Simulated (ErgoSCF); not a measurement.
**CH2N (SMILES [H]/[C]=N\[H]): levels of theory compared**

Aim: a comparison of 6 runs (UHF/3-21G, UHF/def2-SVP, UB3LYP/STO-3G, UB3LYP/6-31G*, UPBE0/def2-SVP, UPBE0/pcseg-2) of CH2N. 

Program for the calculation: ErgoSCF 3.8.

**1. Starting point**

CH2N has 4 atoms, charge 0, and is taken as a doublet. SMILES: `[H]/[C]=N\[H]`. Geometry: relaxed at GFN2-xTB.

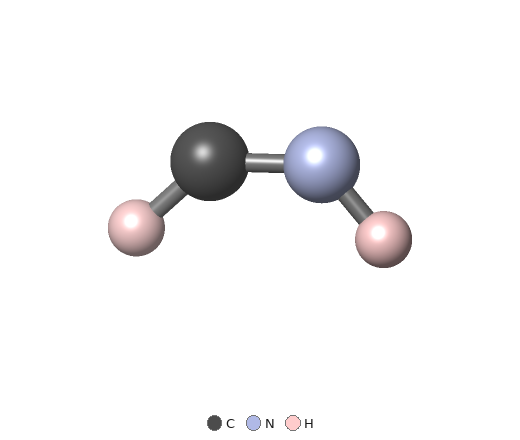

Viewed from a chosen angle; carbon dark grey, nitrogen light blue, hydrogen pink.

**2. The energy at UHF/3-21G (run 1)**

The input, input.ego:

```
# HF on CH2N
set_nthreads(1)
molecule_inline Angstrom
C        0.385180      -0.232320       0.515520
N        0.247250       0.607200      -0.344340
H       -0.141410      -1.107130       0.869550
H       -0.491010       0.732250      -1.040720
EOF
basis = "3-21G"
scf.max_number_of_iterations = 120
scf.use_diagonalization = 1
spin_polarization = 1
tmpdir = "."
scf.output_mulliken_pop = 1
run "HF"
```

The basis set 3-21G is read from a file made from the Basis Set Exchange's data (not shown).

Started as:

```bash
ergo < input.ego
```

The log of the run:

```text
[...]
INSC SCF_general constructor, number of basis functions: 22
[...]
INSC Energy   1 =        -54.08771406827
[...]
INDE E_LUMO =          0.15054180728
[...]
INSC Energy  18 =        -92.86231186149  ( diff     -0.000000000006281 )
[...]
RESC CONVERGED after  18 iterations.
RESC FINAL ENERGY:        -92.86231186149
RESC FINAL <S2> =          0.84120764322
[...]
INSC SCF: dipole_moment_x [atomic units] =      -0.78736634
INSC SCF: dipole_moment_y [atomic units] =      -0.52212721
INSC SCF: dipole_moment_z [atomic units] =      -0.16184026
[...]
```

Wall time 1.1 s (1 thread of Arm Neoverse V1, shared host); peak memory 0.26 GiB.

**3. A single-point energy at UHF/def2-SVP (run 2)**

The input, ergo.in:

```
# HF on CH2N
set_nthreads("env")
molecule_inline Angstrom
C        0.385180      -0.232320       0.515520
N        0.247250       0.607200      -0.344340
H       -0.141410      -1.107130       0.869550
H       -0.491010       0.732250      -1.040720
EOF
scf.output_mulliken_pop = 1
basis = "def2-SVP"
scf.max_number_of_iterations = 120
tmpdir = "."
scf.use_diagonalization = 1
spin_polarization = 1
run "HF"
```

The basis set def2-SVP is read from a file made from the Basis Set Exchange's data (not shown).

Started as:

```bash
ergo ergo.in
```

The log of the run:

```text
[...]
INSC SCF_general constructor, number of basis functions: 38
[...]
INSC Energy   1 =        -32.28199553980
[...]
INDE E_LUMO =          0.13074474439
[...]
INSC Energy  19 =        -93.31970654365  ( diff     -0.000000000026290 )
[...]
RESC CONVERGED after  19 iterations.
RESC FINAL ENERGY:        -93.31970654365
RESC FINAL <S2> =          0.81418501402
[...]
INSC SCF: dipole_moment_x [atomic units] =      -0.71490806
INSC SCF: dipole_moment_y [atomic units] =      -0.49023599
INSC SCF: dipole_moment_z [atomic units] =      -0.13260899
[...]
```

Run time: 5.1 s. Hardware: 1 thread of Arm Neoverse V1, shared host; peak memory 0.26 GiB.

Runs 3 to 5 aren't shown in full; the table further down has their settings and results.

**4. A single-point energy at UPBE0/pcseg-2 (run 6)**

The input, mol.xyz:

```xyz
4
CH2N
C      0.385180    -0.232320     0.515520
N      0.247250     0.607200    -0.344340
H     -0.141410    -1.107130     0.869550
H     -0.491010     0.732250    -1.040720
```

The input, ergo.in:

```
set_nthreads("env")
molecule "mol.xyz"
basis = "pcseg-2"
tmpdir = "."
XC.radint = 1e-11
scf.max_number_of_iterations = 120
XC.sparse_mode = 0
scf.output_mulliken_pop = 1
spin_polarization = 1
scf.use_diagonalization = 1
XC.angint = 41
run "PBE0"
```

The basis set pcseg-2 is read from a file made from the Basis Set Exchange's data (not shown).

Started as:

```bash
ergo < ergo.in
```

The log of the run:

```text
[...]
INDF Weighted mixed functional:
[...]
INSC Energy   1 =         -9.97168139400
[...]
INDE E_LUMO =         -0.05052509551
[...]
INSC Energy  16 =        -93.88207428472  ( diff     -0.000000000002586 )
[...]
RESC CONVERGED after  16 iterations.
RESC FINAL ENERGY:        -93.88207428472
RESC FINAL <S2> =          0.75532500260
[...]
INSC SCF: dipole_moment_x [atomic units] =      -0.70728358
INSC SCF: dipole_moment_y [atomic units] =      -0.40398534
INSC SCF: dipole_moment_z [atomic units] =      -0.20366393
[...]
```

Wall time 87 s (1 thread of Arm Neoverse V1, shared host); peak memory 0.26 GiB.

**5. All runs side by side**

| run | level | integration grid | radint | energy (Eh) | dipole moment (D) | ⟨S²⟩ | wall time |
| --- | --- | --- | --- | --- | --- | --- | --- |
| 1 | UHF/3-21G | – | – | -92.862312 | 2.44 | 0.841 | 1.1 s |
| 2 | UHF/def2-SVP | – | – | -93.319707 | 2.23 | 0.814 | 5.1 s |
| 3 | UB3LYP/STO-3G | Turbo | 1e-11 | -92.712998 | 1.89 | 0.753 | 2.7 s |
| 4 | UB3LYP/6-31G* (spherical functions) | Turbo | 1e-11 | -93.952204 | 2.06 | 0.753 | 8.1 s |
| 5 | UPBE0/def2-SVP | Turbo | 1e-11 | -93.772946 | 2.13 | 0.754 | 9.9 s |
| 6 | UPBE0/pcseg-2 | Turbo | 1e-11 | -93.882074 | 2.13 | 0.755 | 87 s |

**6. Summary of results**

| quantity | value |
| --- | --- |
| run 6: total energy | -93.88207 Eh |
| run 6: dipole moment | 2.13 D |
| run 6: ⟨S²⟩ | 0.755 |

What this shows: The dipole moment (its size) runs from 1.89 D (UB3LYP/STO-3G) to 2.44 D (UHF/3-21G). The two ends differ in method and basis. Totals of different functionals can't be ranked against each other. In run 3 the basis is minimal, so the values are rough. All runs together took 1.9 min, the longest 87 s.
